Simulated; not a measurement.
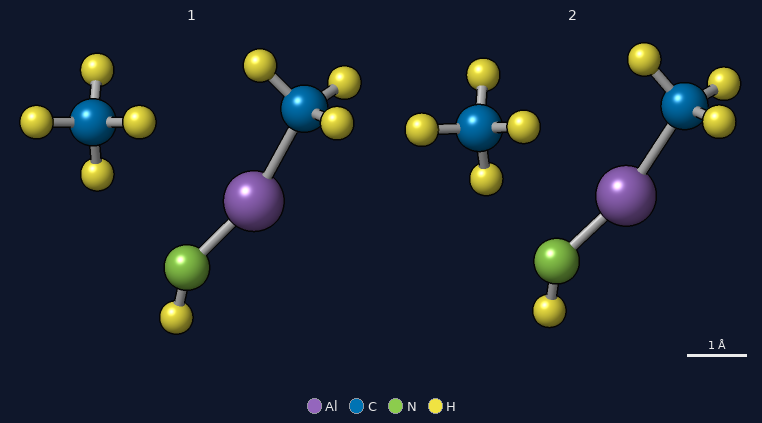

Two geometries of C2H8AlN, drawn at one scale. One is the start of a relaxation, the other its converged end. Style: ball-and-stick. Shown at a tilt.

Theory: UKS B3LYP-D4/6-31G*. Set-up: collinear spin; force threshold 0.03 eV/Å; at most 50 steps.

Which of the two is the end point?

Structure 1 is the relaxed one. The run was meant to prepare an end point of a later path (reaction) calculation, from a guessed geometry; whether the relaxed structure still is that end point isn't judged here. After 8 geometry steps the energy has fallen by 4.02 kJ/mol. The largest force component goes from 0.48 to 0.011 eV/Å. The N atom moves most after the best rigid fit: 0.27 Å. By element the largest moves are N 0.27 Å, H 0.22 Å, Al 0.21 Å, C 0.17 Å. Among the contacts that change: C–H 1.085 → 1.094 Å, Al–N 1.664 → 1.655 Å. Bond angles that change, for instance: Al–N–H 138.7° → 144.6°, N–Al–C 163.9° → 161.3°. The run took 61 s on 2 threads of AMD EPYC 7571 (shared host), peak memory 0.24 GiB.

Limits of the set-up: the start holds two separate molecules, 2.3 Å apart at their closest, whose relative position is a soft coordinate.
